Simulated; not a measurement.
# Cd4Te3Se: properties of a relaxed candidate

The task, for Cd4Te3Se: compute bands, density of states and charges, tighten the relaxation and compute its phonons.

Method: DFT PBE, scalar-relativistic, plane waves, PAW.

**1. The structure to begin with**

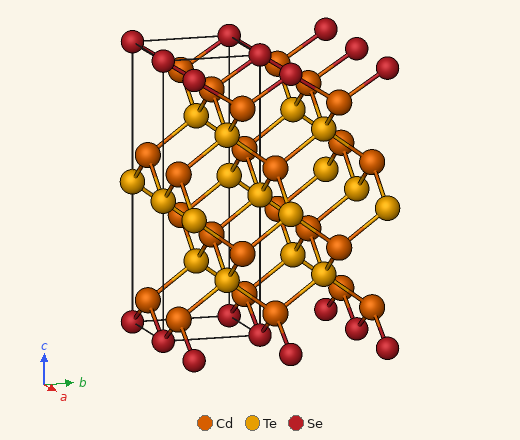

The starting structure, seen slightly off an axis (cadmium orange, tellurium amber, selenium red). 2×2×1 cells are drawn. Atoms on the faces are drawn again on the opposite ones.

Structure file:

```cif
data_structure
_symmetry_space_group_name_H-M 'P 1'
_symmetry_Int_Tables_number 1
_cell_length_a 4.6110
_cell_length_b 4.6110
_cell_length_c 12.9924
_cell_angle_alpha 90.000
_cell_angle_beta 90.000
_cell_angle_gamma 90.000
_cell_volume 276.24
loop_
_atom_site_label
_atom_site_type_symbol
_atom_site_fract_x
_atom_site_fract_y
_atom_site_fract_z
_atom_site_occupancy
Cd1 Cd 0.50000 0.00000 0.62973 1
Cd2 Cd 0.00000 0.50000 0.88816 1
Cd3 Cd 0.50000 0.00000 0.11184 1
Cd4 Cd 0.00000 0.50000 0.37027 1
Te1 Te 0.50000 0.50000 0.24091 1
Te2 Te 0.00000 0.00000 0.50000 1
Te3 Te 0.50000 0.50000 0.75909 1
Se1 Se 0.00000 0.00000 0.00000 1
```

It is the end of an earlier relaxation with the same method, from a generated guess; it needn't be the stable form of this composition. At a tolerance of 0.02 Å it has space group P-4m2 (No. 115); it has 34.53 Å³/atom, an uncorrected energy of -0.50 eV/atom over the elements.

**2. Electronic structure at the relaxed geometry**

input.yaml

```yaml
crystal:
  lattice:
    - [4.6110131, 0.0, 0.0]
    - [0.0, 4.6110131, 0.0]
    - [0.0, 0.0, 12.9924062]
  atoms:
    - { symbol: Cd, position: [0.5, 0.0, 0.629734] }
    - { symbol: Cd, position: [0.0, 0.5, 0.888162] }
    - { symbol: Cd, position: [0.5, 0.0, 0.111838] }
    - { symbol: Cd, position: [0.0, 0.5, 0.370266] }
    - { symbol: Te, position: [0.5, 0.5, 0.240915] }
    - { symbol: Te, position: [0.0, 0.0, 0.5] }
    - { symbol: Te, position: [0.5, 0.5, 0.759085] }
    - { symbol: Se, position: [0.0, 0.0, 0.0] }
basis:
  ecutwfc: 420
kpoints:
  mp_grid: { grid: [8, 8, 4] }
  band_path:
    path:
      - [[0.0, 0.0, 0.0], [0.0, 0.5, 0.0], [0.5, 0.5, 0.0], [0.0, 0.0, 0.0], [0.0, 0.0, 0.5], [0.0, 0.5, 0.5], [0.5, 0.5, 0.5], [0.0, 0.0, 0.5]]
      - [[0.0, 0.5, 0.0], [0.0, 0.5, 0.5]]
      - [[0.5, 0.5, 0.0], [0.5, 0.5, 0.5]]
    npoints: 14
hamiltonian:
  xc: pbe
scf:
  occupations: { method: gaussian, width: 0.02 }
  n_extra_bands: 20
output:
  forces: true
  stress: true
  eigenvalues: true
  populations: true
  dos: { projected: true, de: 0.02, nscf_kmesh: { grid: [12, 12, 6] } }
  bader: true
  write_density: true
  write_potential: true
  elf: true
  volumetric_format: npy
```

Started as:

```
$ dft run input.yaml --threads 4 --pin off --max-ram 8192MiB --backend cpu --events-out ev --progress --plain --runs-dir out
```

The log of the run:

```text
Warning: RAYON_NUM_THREADS=4 ignored (pool sized by the plan → 4); use --threads N
scf.n_extra_bands = 20 over 72 filled bands (N_el = 144.0): the run solves 92 bands
Engine: dft, aarch64-unknown-linux-gnu
Pseudopotentials: kind: paw
Pseudopotential: Cd, paw, valence charge 20, recommended cutoff 420 eV (normal), Cd.paw
Pseudopotential: Te, paw, valence charge 16, recommended cutoff 420 eV (normal), Te.paw
Pseudopotential: Se, paw, valence charge 16, recommended cutoff 420 eV (normal), Se.paw
Functional definition: PBE
  parameter kappa = 0.804
  parameter beta = 0.06672455060314922
  exchange = pbe_x(kappa = kappa, mu = beta*pi^2/3)
  correlation = pbe_c(beta = beta)
Crystal: 8 atoms, lattice volume = 276.237 Å³
Basis set: ecut = 420 eV, 5419 PW (Γ), exchange–correlation on 64×64×180 points (8 copies of the dense FFT grid, shifted against one another)
Bands: 92, of which v1, the nominal top of the filled ones, is band 72 counted from 1 (71 counted from 0)
Symmetry: 8 space group operations
Space group: P-4m2 (ITA 115), of the structure as read, at distance tolerance 6.5e-5 Å
k-points: 45 of 256 (time reversal used)
Non-local potential: Cd, projectors of the file, l = 0: 3, l = 1: 2, l = 2: 2, l = 3: 1
Non-local potential: Te, projectors of the file, l = 0: 2, l = 1: 2, l = 2: 2, l = 3: 2
Non-local potential: Se, projectors of the file, l = 0: 2, l = 1: 2, l = 2: 3, l = 3: 1
PAW form: soft (Blöchl's): semilocal exchange-correlation on the pseudo side does not see the compensation charge
PAW one-centre angular grid: Cd, 590 points (default); XC on 64 Gauss nodes
PAW one-centre angular grid: Te, 590 points (default); XC on 64 Gauss nodes
PAW one-centre angular grid: Se, 590 points (default); XC on 64 Gauss nodes
Initial density: superposition of atomic densities (neutral atoms: chi_scale 0, normalization atom), corrected by the library's trained network
Initial wavefunctions: pseudopotential atomic-orbital guess
Functional: x = pbe(κ = 0.804, μ = 0.2195149727645171), c = pbe(β = 0.06672455060314922)
SCF iter   1: F=—  HF=-59430.746034 eV  |F-HF|=—  |Δ(HF+E_count)|=         —  Δρ=1.37e-3  dr2=1.33e-2  ethr=1.77e-3  ⟨swp⟩=6.8  Hψ=16185  notcnv=0  defer=227
preconditioner: auto → Resta (q_TF=auto, 2.448 Å⁻¹)  ε∞=3.5  [insulator: Δε(μ)=0.464 eV  Ē_g=12.007 eV  σ=0.020 eV  W_gap=1.00  n_scr=74 (ndim 8)  ℏωp=19.0 eV  f_vac=0.209  D(μ)=0.00/eV (n_scr^D=0)  ε∞_Penn≈3.5]
SCF iter   2: F=—  HF=-59430.744568 eV  |F-HF|=—  |Δ(HF+E_count)|=   1.47e-3  Δρ=7.28e-4  dr2=3.31e-3  ethr=9.22e-6  ⟨swp⟩=2.0  Hψ=6652  notcnv=0  defer=640
SCF iter   3: F=—  HF=-59430.744464 eV  |F-HF|=—  |Δ(HF+E_count)|=   1.03e-4  Δρ=2.63e-4  dr2=2.60e-4  ethr=2.30e-6  ⟨swp⟩=2.0  Hψ=5329  notcnv=0  defer=640
SCF iter   4: F=—  HF=-59430.744558 eV  |F-HF|=—  |Δ(HF+E_count)|=   9.40e-5  Δρ=1.08e-4  dr2=5.61e-5  ethr=1.81e-7  ⟨swp⟩=2.0  Hψ=5120  notcnv=0  defer=640
SCF iter   5: F=—  HF=-59430.744654 eV  |F-HF|=—  |Δ(HF+E_count)|=   9.61e-5  Δρ=3.96e-5  dr2=1.03e-5  ethr=3.89e-8  ⟨swp⟩=2.0  Hψ=5120  notcnv=0  defer=640
SCF iter   6: F=—  HF=-59430.744662 eV  |F-HF|=—  |Δ(HF+E_count)|=   7.65e-6  Δρ=1.74e-5  dr2=1.30e-6  ethr=7.13e-9  ⟨swp⟩=2.0  Hψ=5120  notcnv=0  defer=640
SCF iter   7: F=—  HF=-59430.744663 eV  |F-HF|=—  |Δ(HF+E_count)|=   1.19e-6  Δρ=6.75e-6  dr2=1.48e-7  ethr=9.02e-10  ⟨swp⟩=2.0  Hψ=6262  notcnv=0  defer=640
SCF iter   8: F=-59430.744663 eV  HF=-59430.744663 eV  |F-HF|=2.11e-8  |Δ(HF+E_count)|=   2.53e-7  Δρ=1.83e-6  dr2=1.19e-8  ethr=6.94e-11  ⟨swp⟩=16.9  Hψ=31965  notcnv=0
SCF 1 converged in 8 iterations: F = -59430.744663 eV  dr2 = 1.19e-8
NSCF: frozen V_eff on 129 k-points
NSCF: frozen V_eff on 112 k-points
SCF converged after 8 iterations
Free energy (F): -59430.744663 eV
Harris-Foulkes:  -59430.744663 eV  (|F-HF|=2.11e-8)
Internal energy: -59430.744663 eV  (E = F + TS)
E sigma→0 (E₀):  -59430.744663 eV
Fermi energy:    6.925964 eV
--- Per-component energies (eV) ---
  E_band       = -3357.411722
  E_kinetic    = 2676.290457
  E_local      = -23323.679078  (includes V_loc(G=0)·N_el)
  E_nonlocal   = -1392.231183
  E_hartree    = 11530.443049
  E_xc         = -1181.826390
  E_vxc        = -1294.074637  (∫ρ·V_xc dr)
  E_paw        = -32233.144993  (= ΣΔE_a)
  E_vpaw       = -3084.605758  (= ΣTr[D̂ρ^β])
  E_aug_tail   = -0.001096  (compensation charges beyond the density's cutoff)
  E_ewald      = -15506.595430
  E_smearing   = -0.000000  (= −TS)
  E_closure    = -0.000000  (closes the sum)
  Σ components = -59430.744663   (vs F -59430.744663, Δ=0.00e0)
--- Forces (eV/Å), atoms counted from 1 ---
  atom   1  Cd    -0.00000000     0.00000000    -0.00003028
  atom   2  Cd    -0.00000000    -0.00000000    -0.00000109
  atom   3  Cd    -0.00000000    -0.00000000     0.00000109
  atom   4  Cd    -0.00000000    -0.00000000     0.00003028
  atom   5  Te     0.00000000    -0.00000000    -0.00012117
  atom   6  Te     0.00000000     0.00000000    -0.00000000
  atom   7  Te     0.00000000     0.00000000     0.00012117
  atom   8  Se     0.00000000     0.00000000    -0.00000000
  max |Σ_I F_I| component: 3.84e-16 eV/Å
--- Stress (GPa, compression-positive) ---
       -0.002315       0.000000       0.000000
        0.000000      -0.002315       0.000000
        0.000000       0.000000      -0.000621
  P = ⅓ Tr σ = -0.0018 GPa (-0.018 kbar)
--- Band table (eV; the first three rows and the last of 45) ---
  k-point 0: bands = ["-95.2603", "-95.2603", "-95.2118", "-95.2118", "-56.3248", "-56.3248", "-56.3244", "-56.3244", "-56.3183", "-56.3183", "-56.2870", "-56.2870", "-56.2840", "-56.2839", "-56.2597", "-56.2597", "-40.1707", "-40.1680", "-40.1485", "-40.1485", "-40.1395", "-29.1760", "-29.1760", "-29.1719", "-29.1703", "-29.1652", "-29.1652", "-29.1639", "-29.1632", "-29.1632", "-29.1609", "-29.1609", "-29.1561", "-29.1561", "-29.1498", "-29.1498", "-5.5770", "-4.0784", "-3.9205", "-3.7615", "-1.3664", "-1.3664", "-1.3634", "-1.3010", "-1.3010", "-1.2906", "-1.2906", "-1.2239", "-1.2220", "-1.2135", "-1.2068", "-1.2068", "-1.1457", "-1.1428", "-1.1313", "-1.1122", "-1.1024", "-1.0772", "-1.0701", "-0.7276", "2.6909", "4.0102", "4.2298", "4.8758", "4.8758", "5.5905", "5.5905", "5.8505", "5.8505", "6.6312", "6.6844", "6.6844", "7.1670", "9.4612", "9.4897", "9.6198", "9.6667", "10.1082", "10.2788", "11.5818", "11.5818", "11.6127", "13.1154", "13.1154", "13.4657", "13.4657", "13.6260", "13.6754", "14.4149", "15.2578", "15.6757", "15.6757"]
  k-point 1: bands = ["-95.2603", "-95.2603", "-95.2118", "-95.2118", "-56.3248", "-56.3248", "-56.3244", "-56.3244", "-56.3183", "-56.3183", "-56.2870", "-56.2870", "-56.2840", "-56.2839", "-56.2597", "-56.2597", "-40.1707", "-40.1680", "-40.1485", "-40.1485", "-40.1395", "-29.1760", "-29.1760", "-29.1719", "-29.1703", "-29.1652", "-29.1652", "-29.1639", "-29.1632", "-29.1632", "-29.1609", "-29.1609", "-29.1561", "-29.1561", "-29.1498", "-29.1498", "-5.5770", "-4.0810", "-3.9167", "-3.7626", "-1.3613", "-1.3613", "-1.3536", "-1.3237", "-1.3237", "-1.2684", "-1.2684", "-1.2653", "-1.2216", "-1.2114", "-1.2114", "-1.2087", "-1.1525", "-1.1426", "-1.1316", "-1.1165", "-1.1022", "-1.0702", "-1.0021", "-0.7704", "2.7949", "3.5721", "4.7394", "4.9031", "4.9031", "5.4383", "5.4383", "6.0476", "6.0476", "6.1013", "6.6061", "6.6061", "7.7191", "9.1220", "9.4842", "9.6590", "9.6963", "9.9798", "10.5443", "11.4213", "11.6983", "11.6983", "12.6515", "12.6515", "13.8099", "13.9594", "14.0052", "14.0052", "14.7057", "14.9860", "15.3767", "15.3767"]
  k-point 2: bands = ["-95.2603", "-95.2603", "-95.2118", "-95.2118", "-56.3248", "-56.3248", "-56.3244", "-56.3244", "-56.3183", "-56.3183", "-56.2870", "-56.2870", "-56.2840", "-56.2839", "-56.2597", "-56.2597", "-40.1707", "-40.1680", "-40.1485", "-40.1485", "-40.1395", "-29.1760", "-29.1760", "-29.1719", "-29.1703", "-29.1652", "-29.1652", "-29.1639", "-29.1632", "-29.1632", "-29.1609", "-29.1609", "-29.1561", "-29.1561", "-29.1498", "-29.1498", "-5.5769", "-4.0836", "-3.9129", "-3.7638", "-1.3485", "-1.3485", "-1.3442", "-1.3442", "-1.3328", "-1.3059", "-1.2541", "-1.2541", "-1.2181", "-1.2181", "-1.2168", "-1.2134", "-1.1534", "-1.1425", "-1.1319", "-1.1175", "-1.1021", "-1.0702", "-0.8923", "-0.8637", "3.0043", "3.2236", "4.9378", "4.9378", "5.3216", "5.3335", "5.3335", "5.4834", "6.2476", "6.2476", "6.4701", "6.4701", "8.3928", "8.5297", "9.5183", "9.6048", "9.8129", "9.8431", "10.8759", "11.1000", "11.9049", "11.9049", "12.2876", "12.2876", "14.2493", "14.3016", "14.6139", "14.6139", "14.7243", "14.8231", "14.8342", "14.8342"]
  k-point 44: bands = ["-95.2603", "-95.2603", "-95.2118", "-95.2118", "-56.3248", "-56.3248", "-56.3245", "-56.3244", "-56.3183", "-56.3183", "-56.2870", "-56.2870", "-56.2839", "-56.2839", "-56.2598", "-56.2597", "-40.1706", "-40.1680", "-40.1486", "-40.1486", "-40.1394", "-29.1762", "-29.1762", "-29.1715", "-29.1696", "-29.1654", "-29.1654", "-29.1641", "-29.1634", "-29.1634", "-29.1605", "-29.1605", "-29.1554", "-29.1554", "-29.1500", "-29.1500", "-5.3905", "-3.6895", "-3.6893", "-3.6884", "-1.2601", "-1.2538", "-1.2458", "-1.2458", "-1.2454", "-1.2383", "-1.2383", "-1.1959", "-1.1959", "-1.1687", "-1.1687", "-1.1665", "-1.1214", "-1.1214", "-1.0885", "-1.0885", "-0.8060", "-0.6687", "-0.6675", "-0.6396", "2.6615", "2.6615", "2.7849", "2.7849", "4.6804", "4.7658", "4.7658", "4.8019", "4.8019", "4.8433", "4.8925", "4.9287", "9.9234", "9.9234", "10.0696", "10.1353", "10.1979", "10.2499", "10.2770", "10.2770", "13.7925", "13.7925", "13.8833", "14.1043", "14.1093", "14.5169", "14.6280", "14.6280", "15.7358", "15.7358", "16.2733", "16.2733"]
--- Löwdin populations: 8 sites ---
  site symbol       q [e]
     0     Cd     18.8734
     1     Cd     18.8401
     2     Cd     18.8401
     3     Cd     18.8734
     4     Te     16.9135
     5     Te     16.9142
     6     Te     16.9135
     7     Se     17.0176
  spilling = 0.005654 (of n_electrons = 144.000000)
--- Bader charges: 8 sites ---
  site symbol  charge [e]  shift [e]
     0     Cd      0.5240     0.0006
     1     Cd      0.6250     0.0010
     2     Cd      0.6250     0.0010
     3     Cd      0.5240     0.0006
     4     Te     -0.5225     0.0006
     5     Te     -0.5222     0.0006
     6     Te     -0.5225     0.0006
     7     Se     -0.7308     0.0014
  estimated error of the sums over rays = 3.1e-4 e
```

It took 5.4 min on 4 threads of Arm Neoverse N1, shared host; peak memory 2.3 GiB.

By site:

| atom | Löwdin electrons | Bader charge (e) | Bader volume (Å³) |
| --- | --- | --- | --- |
| Cd1 | 18.87 | +0.52 | 26.2 |
| Cd2 | 18.84 | +0.62 | 25.5 |
| Cd3 | 18.84 | +0.62 | 25.5 |
| Cd4 | 18.87 | +0.52 | 26.2 |
| Te5 | 16.91 | -0.52 | 45.1 |
| Te6 | 16.91 | -0.52 | 45.2 |
| Te7 | 16.91 | -0.52 | 45.1 |
| Se8 | 17.02 | -0.73 | 37.0 |

The Löwdin counts miss 0.81 of the 144 electrons, which the atomic orbitals do not span, so they are no charges.

From bands.tsv, the levels nearest the gap at the path's corners, in eV from the valence-band top:

```
point  band 69  band 70  band 71  band 72  band 73  band 74  band 75  band 76
    Γ    -0.83    -0.05     0.00     0.00     0.48     2.78     2.81     2.94
    X    -0.71    -0.59    -0.58    -0.55     1.64     2.01     3.00     3.23
    M    -1.73    -1.69    -1.69    -1.61     2.77     2.85     2.85     2.85
    Γ    -0.83    -0.05     0.00     0.00     0.48     2.78     2.81     2.94
    Z    -0.44    -0.44    -0.21    -0.21     1.71     1.85     2.83     2.92
    R    -1.23    -0.58    -0.58    -0.57     2.17     2.49     2.52     2.75
    A    -1.88    -1.84    -1.79    -1.76     3.24     3.24     3.39     3.45
    Z    -0.44    -0.44    -0.21    -0.21     1.71     1.85     2.83     2.92
    X    -0.71    -0.59    -0.58    -0.55     1.64     2.01     3.00     3.23
    R    -1.23    -0.58    -0.58    -0.57     2.17     2.49     2.52     2.75
    M    -1.73    -1.69    -1.69    -1.61     2.77     2.85     2.85     2.85
    A    -1.88    -1.84    -1.79    -1.76     3.24     3.24     3.39     3.45
```

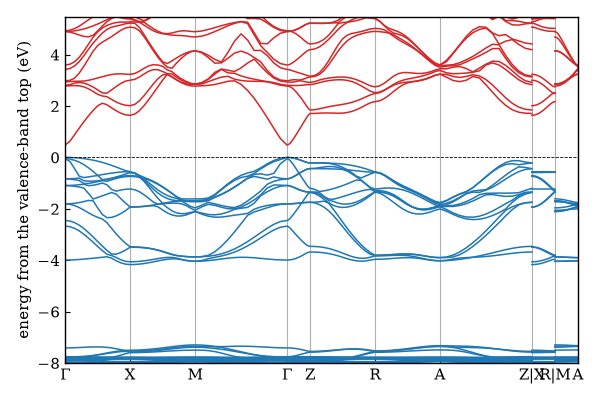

Bands along the path; filled bands blue, empty bands red. Deeper bands lie below the window drawn.

States per cell in windows of 1 eV, from dos.tsv and pdos.tsv (zero at the valence-band top):

```csv
from,to,total,Cd 5s,Cd 4d,Te 5p,Se 4p
-8,-7,37.60,0.13,36.25,0.39,0.17
-7,-6,0.00,0.00,0.00,0.00,0.00
-6,-5,0.00,0.00,0.00,0.00,0.00
-5,-4,0.35,0.11,0.00,0.13,0.09
-4,-3,6.23,2.17,0.11,2.69,0.98
-3,-2,3.21,0.30,0.09,1.65,0.95
-2,-1,8.97,0.18,0.23,5.97,2.14
-1,0,5.24,0.04,0.17,4.07,0.73
0,1,0.01,0.01,0.00,0.00,0.00
1,2,0.54,0.27,0.00,0.12,0.04
2,3,3.50,1.57,0.01,0.82,0.24
3,4,5.41,1.73,0.01,1.04,0.31
4,5,4.94,0.32,0.01,0.28,0.09
5,6,7.49,0.14,0.01,0.21,0.06
```

Below -8 eV lie 82 or so more states.

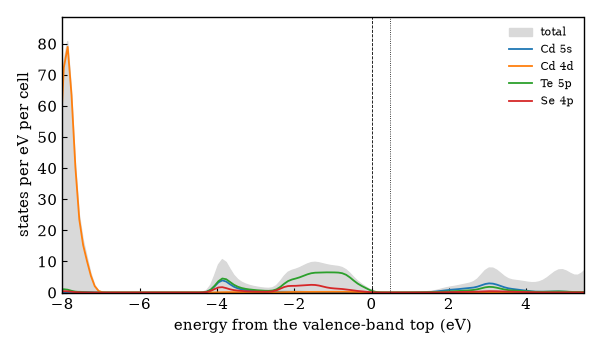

Total and projected density of states, smoothed over about 0.40 eV. The dotted line marks the lowest empty level found on the path.

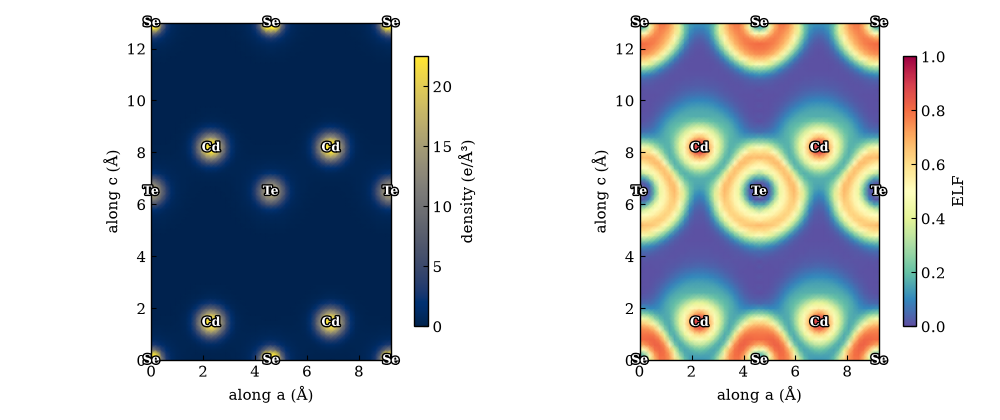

Density (left) and ELF (right) in a lattice plane of the grid's cell (edges 4.61 and 12.99 Å, at 0.000 of the third edge), which holds Cd and Te and Se. Only atoms in the plane are labelled; the density scale stops at 22.48 e/Å³. Both are smooth fields of the valence electrons: close to the nuclei they are not physical.

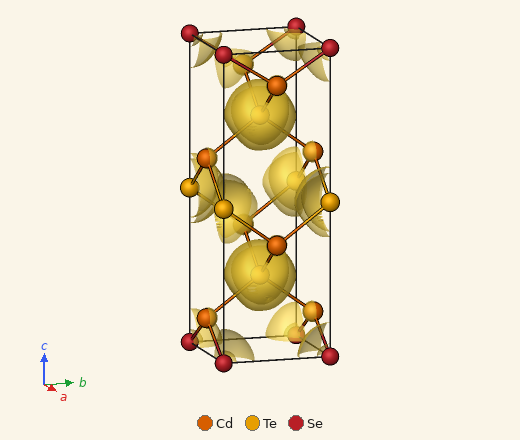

Surface of ELF = 0.63, drawn in one cell.

Outside the cores ELF peaks at 0.82 in the shell around Se, 0.8 Å from Se; 0.69 beside Te, off the lines to its neighbours, 1.3 Å from Te; 0.67 on the Te–Cd line, 1.3 Å from Te.

(Continued in part 2 of 2.)
